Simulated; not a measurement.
System: YB₃, space group Pm-3m (No. 221) (cell built by us, not taken from a database).

Starting cell:
```
CELL_PARAMETERS angstrom
3.55583 0.00000 0.00000
0.00000 3.55583 0.00000
0.00000 0.00000 3.55583
ATOMIC_POSITIONS crystal
Y 0.00000 0.00000 0.00000
B 0.00000 0.50000 0.50000
B 0.50000 0.00000 0.50000
B 0.50000 0.50000 0.00000
```

Computed with an electronic-structure code: elastic stress-strain coefficients at zero temperature from small strains of the given cell, Voigt order xx yy zz yz xz xy, Cartesian axes of the cell vectors; plane waves with PAW datasets, Γ-centred k mesh. Level: PBEsol, no spin polarisation.

wave cutoff 420 eV; k mesh 12×12×12; occupations Fermi–Dirac; smearing width 0.15 eV; ions relaxed; strain amplitude 0.005.

What does the calculation give for the Young's modulus as a surface whose radius and colour give its value in each direction?

Over all directions E runs from 184 to 271 GPa, a ratio of 1.47. E is 271 GPa along x, y and z alike, and 184 GPa along the body diagonal x + y + z. The Hill averages are K = 136 GPa and G = 87 GPa, Poisson's ratio 0.24; K/G = 1.57, below Pugh's empirical 1.75, a sign of brittle behaviour.

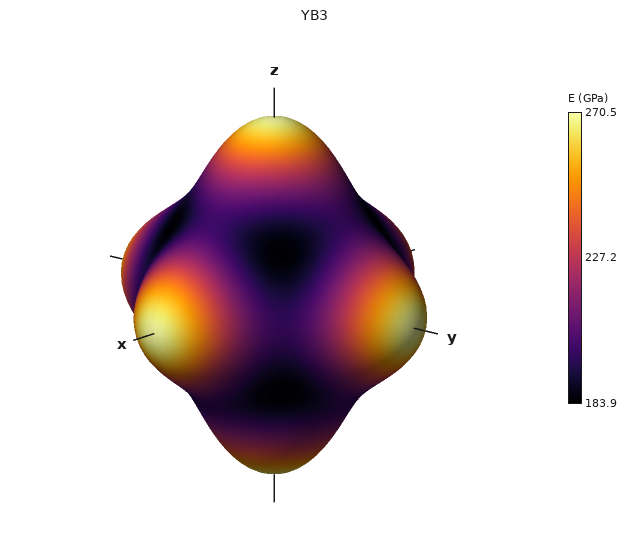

Keep in mind: cell is a saddle point at the zone centre; metal sensitive to the k mesh.

The PBEsol elastic-constant run behind this (4 atoms in its input) took 37 s on one thread (processor not recorded). The program was a development build.
